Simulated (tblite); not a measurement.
**Frequency calculation, with input and output: C3H8B2O4Si**

System: C3H8B2O4Si, SMILES OB(O)B1OCOC=C1[SiH3].
Method: GFN2-xTB harmonic vibrations, gas phase (tblite 0.8.0).

It belongs to a series of runs on one base structure; here: H on B replaced by B(OH)2.

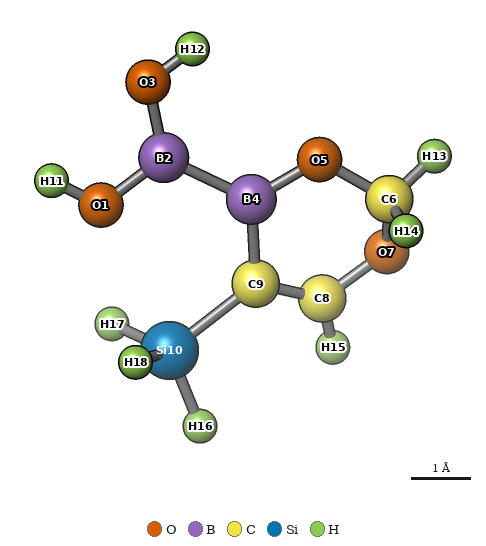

*The input geometry (ball-and-stick view, seen at a tilt; atoms are numbered from 1 in the order of the input).*

Summary

| quantity | value |
| --- | --- |
| outcome | converged |
| total energy | −845.0819 eV |
| zero-point energy | 74.2130 kcal/mol |
| hardware | 1 CPU thread, shared host |
| wall time | 1.3 s |
| peak memory | 0.18 GiB |

The input
```
{"job": {"kind": "ir", "xc": "GFN2-xTB", "basis": "xTB"}, "charge": 0, "multiplicity": 1}
O     -1.156657    -2.249726     0.123397
B     -1.719331    -1.028683    -0.046982
O     -3.073717    -1.016234    -0.240439
B     -0.659205     0.285325     0.013873
O     -1.087608     1.572526    -0.100232
C     -0.137349     2.595968    -0.031458
O      1.078100     2.316490    -0.661979
C      1.591820     1.072423    -0.413384
C      0.877156     0.041252     0.053753
Si     1.649317    -1.638721     0.364605
H     -1.769820    -2.988117     0.092396
H     -3.465079    -0.153136    -0.358021
H     -0.544602     3.485334    -0.526248
H      0.051075     2.820349     1.037616
H      2.639682     1.046291    -0.687888
H      3.103305    -1.408806     0.459349
H      1.417697    -2.570665    -0.738429
H      1.196459    -2.175551     1.648418
```

The first line tells a small driver script what to run in tblite; the rest is the geometry in Å.

Command:
```bash
OMP_NUM_THREADS=1 python <driver script> task.json out
```

What the program printed
```
mode    cm-1     km/mol
  1      37.3      0.42
  2      67.5      7.66
  3      70.9      1.17
  4     140.1      1.77
  5     192.0      0.27
  6     204.5      1.34
  7     224.8      0.86
  8     268.4      1.94
  9     282.4      4.50
 10     351.3      0.79
 11     381.6      6.28
 12     423.6     12.53
 13     493.1     24.98
 14     543.6     45.33
 15     554.3     56.34
 16     580.8     17.08
 17     585.4     76.90
 18     613.2     29.43
 19     656.3     16.00
 20     663.4    260.92
 21     762.7    264.11
 22     804.6    384.78
 23     815.7    196.32
 24     844.3      5.84
 25     927.2     37.31
 26     947.9     56.04
 27     954.8     73.65
 28     966.8    180.57
 29    1001.6     13.13
 30    1055.7     32.82
 31    1090.1    101.98
 32    1122.5    184.99
 33    1202.8    145.20
 34    1229.0    564.40
 35    1245.5     91.69
 36    1252.5     87.16
 37    1285.4     42.01
 38    1357.5     30.29
 39    1461.4      1.52
 40    1598.3    334.13
 41    2158.2    382.70
 42    2254.0    226.49
 43    2260.1    345.15
 44    2781.6     87.93
 45    2944.0     32.83
 46    3021.9     38.08
 47    3566.6     10.62
 48    3664.9     17.80
```

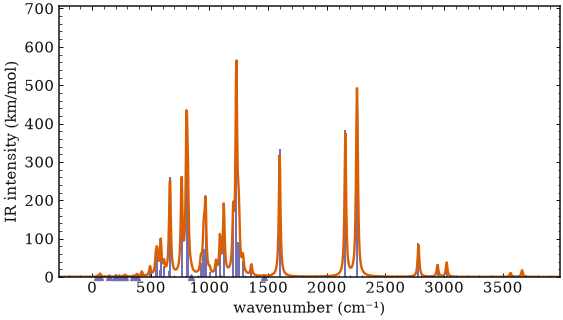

*Harmonic infrared spectrum, unscaled: sticks (degenerate modes added up, dark ones marked on the axis) with a Lorentzian envelope of 16 cm⁻¹ full width, scaled to the tallest stick.*

48 modes from 37 to 3665 cm⁻¹, none imaginary. The strongest line is at 1229 cm⁻¹ (564 km/mol).

Hardware: one thread of Arm Neoverse N1. The machine was shared with other jobs.
